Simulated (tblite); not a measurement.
# Run report: GaH₃, geometry relaxation

The run: geometry relaxation of GaH₃ (gallium hydride (gah3)). Method and program: GFN2-xTB geometry optimisation, gas phase (tblite 0.8.0).

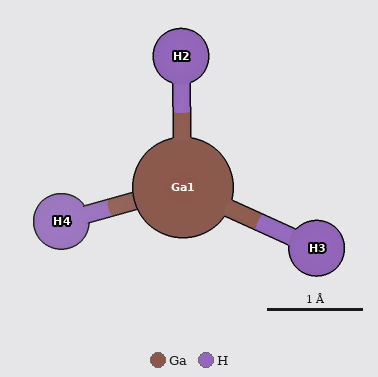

The starting structure (ball-and-stick view, seen at a tilt; atoms are numbered from 1 in the order of the input). Sticks mark near contacts. Bond lengths as drawn: Ga–H 1.42 to 1.58 Å.

## The input
```
{"job": {"kind": "relax", "xc": "GFN2-xTB", "basis": "xTB"}, "charge": 0, "multiplicity": 1}
Ga     0.006700    -0.075900     0.064400
H     -0.011000     1.336100    -0.042900
H      1.484600    -0.635100    -0.020900
H     -1.459800    -0.615500    -0.046300
```

The first line tells a small driver script what to run in tblite; the rest is the geometry in Å.

Launch command:
```bash
OMP_NUM_THREADS=1 python <driver script> task.json out
```

## What the program printed
```
step      E/eV     max force
  0     -72.64885    2.697
  1     -72.76436    1.360
  2     -72.81584    0.600
  3     -72.84415    0.672
  4     -72.87160    0.859
  5     -72.90044    0.833
  6     -72.92374    0.579
  7     -72.94064    0.330
  8     -72.95021    0.325
  9     -72.95422    0.274
 10     -72.95991    0.167
 11     -72.96272    0.093
 12     -72.96339    0.023
 13     -72.96343    0.023
 14     -72.96345    0.022
 15     -72.96349    0.018
 16     -72.96352    0.016
 17     -72.96354    0.012
 18     -72.96354    0.007
```

## Trajectory as extended XYZ (Å, eV, eV/Å), 19 frames, from step=0 to step=18
```
4
Properties=species:S:1:pos:R:3:forces:R:3 step=0 energy=-72.64885
Ga    0.0067   -0.0759    0.0644    0.1340  -1.9130  -0.1310
H    -0.0110    1.3361   -0.0429    0.0310   2.6960  -0.0710
H     1.4846   -0.6351   -0.0209   -0.3550  -0.3260   0.1020
H    -1.4598   -0.6155   -0.0463    0.1900  -0.4570   0.1000
4
Properties=species:S:1:pos:R:3:forces:R:3 step=1 energy=-72.76436
Ga    0.0086   -0.1032    0.0625    0.0670  -0.5080  -0.2010
H    -0.0105    1.3746   -0.0439    0.0420   1.3590   0.0220
H     1.4795   -0.6398   -0.0194   -0.2260  -0.3740   0.0900
H    -1.4571   -0.6221   -0.0449    0.1160  -0.4770   0.0890
4
Properties=species:S:1:pos:R:3:forces:R:3 step=2 energy=-72.81584
Ga    0.0105   -0.1188    0.0572   -0.0070   0.2550  -0.2180
H    -0.0094    1.4131   -0.0435    0.0440   0.5950   0.0630
H     1.4732   -0.6499   -0.0169   -0.1240  -0.3910   0.0770
H    -1.4539   -0.6350   -0.0425    0.0870  -0.4590   0.0780
4
Properties=species:S:1:pos:R:3:forces:R:3 step=3 energy=-72.84415
Ga    0.0114   -0.1225    0.0492   -0.0550   0.6370  -0.2060
H    -0.0078    1.4495   -0.0418    0.0410   0.1500   0.0740
H     1.4668   -0.6646   -0.0138   -0.0760  -0.3740   0.0640
H    -1.4499   -0.6529   -0.0393    0.0900  -0.4140   0.0680
4
Properties=species:S:1:pos:R:3:forces:R:3 step=4 energy=-72.87160
Ga    0.0112   -0.1151    0.0364   -0.0780   0.8380  -0.1710
H    -0.0052    1.4936   -0.0387    0.0320  -0.1950   0.0690
H     1.4580   -0.6882   -0.0090   -0.0760  -0.3140   0.0490
H    -1.4436   -0.6807   -0.0344    0.1210  -0.3290   0.0530
4
Properties=species:S:1:pos:R:3:forces:R:3 step=5 energy=-72.90044
Ga    0.0096   -0.0919    0.0180   -0.0670   0.8230  -0.1120
H    -0.0015    1.5439   -0.0338    0.0190  -0.4360   0.0470
H     1.4454   -0.7223   -0.0024   -0.1370  -0.1950   0.0300
H    -1.4331   -0.7201   -0.0275    0.1850  -0.1910   0.0350
4
Properties=species:S:1:pos:R:3:forces:R:3 step=6 energy=-72.92374
Ga    0.0071   -0.0579    0.0003   -0.0340   0.5760  -0.0470
H     0.0020    1.5794   -0.0288    0.0060  -0.4870   0.0200
H     1.4315   -0.7548    0.0039   -0.2290  -0.0500   0.0110
H    -1.4201   -0.7572   -0.0210    0.2570  -0.0400   0.0160
4
Properties=species:S:1:pos:R:3:forces:R:3 step=7 energy=-72.94064
Ga    0.0048   -0.0252   -0.0103    0.0010   0.2010  -0.0050
H     0.0040    1.5862   -0.0256   -0.0020  -0.3300   0.0040
H     1.4190   -0.7735    0.0075   -0.2990   0.0630  -0.0020
H    -1.4073   -0.7780   -0.0172    0.2990   0.0660   0.0030
4
Properties=species:S:1:pos:R:3:forces:R:3 step=8 energy=-72.95021
Ga    0.0035   -0.0055   -0.0124    0.0250  -0.1490   0.0050
H     0.0043    1.5700   -0.0247   -0.0030  -0.0420  -0.0010
H     1.4092   -0.7753    0.0079   -0.3090   0.0990  -0.0050
H    -1.3966   -0.7796   -0.0165    0.2880   0.0920   0.0000
4
Properties=species:S:1:pos:R:3:forces:R:3 step=9 energy=-72.95422
Ga    0.0036   -0.0037   -0.0111    0.0260  -0.2140   0.0010
H     0.0040    1.5589   -0.0249   -0.0030   0.0780   0.0000
H     1.4025   -0.7709    0.0073   -0.2640   0.0720  -0.0030
H    -1.3896   -0.7747   -0.0170    0.2400   0.0630   0.0020
4
Properties=species:S:1:pos:R:3:forces:R:3 step=10 energy=-72.95991
Ga    0.0043   -0.0039   -0.0112    0.0140  -0.1660   0.0010
H     0.0038    1.5504   -0.0246   -0.0020   0.1530  -0.0010
H     1.3855   -0.7666    0.0071   -0.1300   0.0090  -0.0010
H    -1.3732   -0.7704   -0.0169    0.1180   0.0050   0.0010
4
Properties=species:S:1:pos:R:3:forces:R:3 step=11 energy=-72.96272
Ga    0.0047   -0.0020   -0.0147   -0.0020  -0.0520   0.0110
H     0.0044    1.5564   -0.0236   -0.0030   0.0930  -0.0040
H     1.3697   -0.7700    0.0082   -0.0190  -0.0240  -0.0040
H    -1.3583   -0.7749   -0.0156    0.0230  -0.0180  -0.0030
4
Properties=species:S:1:pos:R:3:forces:R:3 step=12 energy=-72.96339
Ga    0.0046    0.0008   -0.0177   -0.0060  -0.0010   0.0210
H     0.0049    1.5654   -0.0228   -0.0040   0.0220  -0.0070
H     1.3632   -0.7755    0.0092    0.0080  -0.0150  -0.0070
H    -1.3523   -0.7812   -0.0144    0.0020  -0.0050  -0.0070
4
Properties=species:S:1:pos:R:3:forces:R:3 step=13 energy=-72.96343
Ga    0.0044    0.0014   -0.0179   -0.0030   0.0040   0.0220
H     0.0050    1.5678   -0.0228   -0.0040   0.0040  -0.0070
H     1.3630   -0.7769    0.0093    0.0030  -0.0080  -0.0070
H    -1.3519   -0.7827   -0.0143    0.0040   0.0010  -0.0070
4
Properties=species:S:1:pos:R:3:forces:R:3 step=14 energy=-72.96345
Ga    0.0044    0.0016   -0.0176    0.0000   0.0050   0.0210
H     0.0049    1.5684   -0.0229   -0.0040  -0.0010  -0.0070
H     1.3631   -0.7774    0.0092    0.0000  -0.0060  -0.0070
H    -1.3519   -0.7830   -0.0144    0.0040   0.0020  -0.0070
4
Properties=species:S:1:pos:R:3:forces:R:3 step=15 energy=-72.96349
Ga    0.0042    0.0019   -0.0157    0.0090   0.0060   0.0150
H     0.0045    1.5695   -0.0236   -0.0030  -0.0100  -0.0050
H     1.3632   -0.7785    0.0086   -0.0070   0.0010  -0.0050
H    -1.3515   -0.7834   -0.0150    0.0020   0.0020  -0.0050
4
Properties=species:S:1:pos:R:3:forces:R:3 step=16 energy=-72.96352
Ga    0.0042    0.0022   -0.0136    0.0140   0.0050   0.0070
H     0.0041    1.5698   -0.0243   -0.0020  -0.0100  -0.0020
H     1.3632   -0.7792    0.0079   -0.0100   0.0040  -0.0030
H    -1.3510   -0.7833   -0.0157   -0.0020   0.0000  -0.0020
4
Properties=species:S:1:pos:R:3:forces:R:3 step=17 energy=-72.96354
Ga    0.0045    0.0024   -0.0118    0.0120   0.0020   0.0010
H     0.0037    1.5693   -0.0249   -0.0010  -0.0040   0.0000
H     1.3629   -0.7793    0.0073   -0.0070   0.0030   0.0000
H    -1.3506   -0.7829   -0.0163   -0.0040  -0.0010   0.0000
4
Properties=species:S:1:pos:R:3:forces:R:3 step=18 energy=-72.96354
Ga    0.0047    0.0024   -0.0113    0.0070   0.0000   0.0000
H     0.0036    1.5689   -0.0250   -0.0010   0.0000   0.0000
H     1.3627   -0.7791    0.0071   -0.0030   0.0010   0.0000
H    -1.3505   -0.7826   -0.0165   -0.0030  -0.0010   0.0000
```

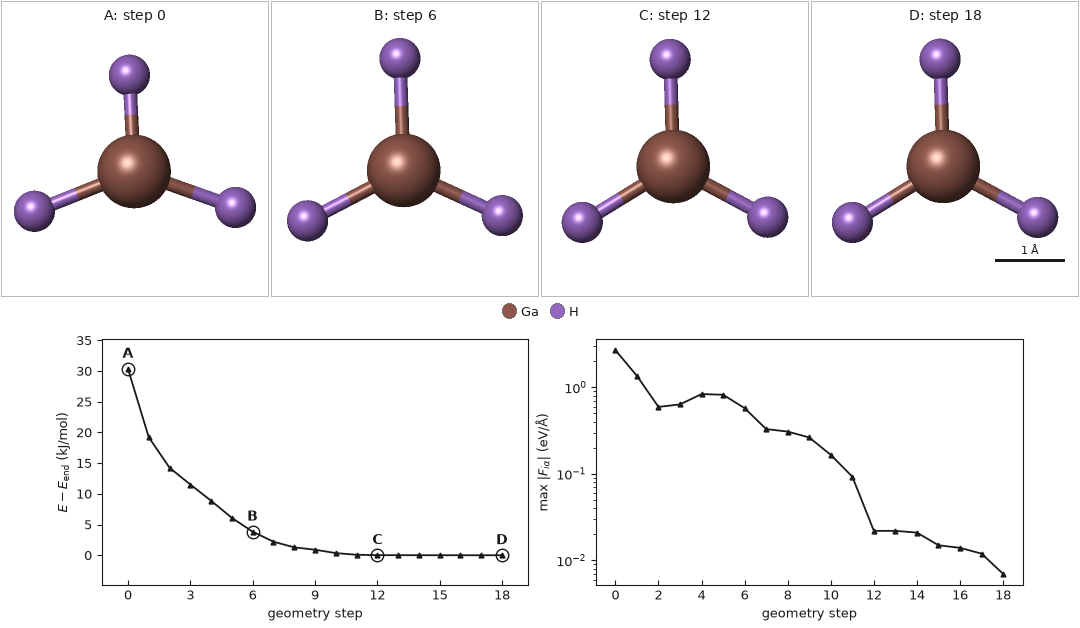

Frames of the relaxation (ball-and-stick view, seen at a tilt) above the curves, on which the letters mark them (steps are counted from 0).

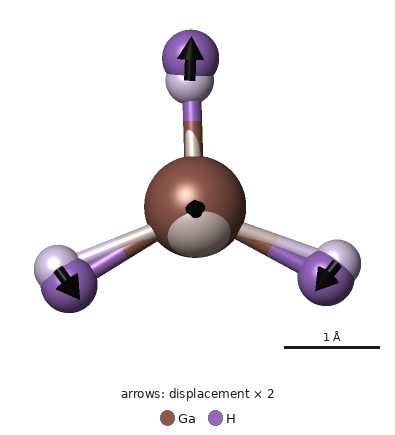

Start (faint) and end (solid) with the displacements as black arrows, magnified 2 times (ball-and-stick view, seen at a tilt). The two geometries are laid on each other by the best rigid fit. H2 moves most after the best rigid fit: 0.23 Å. Largest moves by element: H 0.23 Å, Ga 0.11 Å. Among the contacts that change: Ga1–H2 1.416 → 1.567 Å, Ga1–H3 1.582 → 1.567 Å. Among the angles that change: H3–Ga1–H4 138.5° → 120.0°, H2–Ga1–H4 109.0° → 120.0°, H2–Ga1–H3 111.1° → 120.0°. Over 18 geometry steps the energy falls by 30.4 kJ/mol. The largest force component goes from 2.7 to 0.007 eV/Å. (Atoms are counted from 1 in the order of the input.)

## Results in brief

- outcome: converged
- total energy: −72.9635 eV
- hardware: 1 CPU thread, shared host
- peak memory: 0.19 GiB

Time and hardware: the GFN2-xTB geometry optimisation behind this (4 atoms in its input) took 0.04 s of wall time on one thread of Arm Neoverse V1. The machine was shared with other jobs.
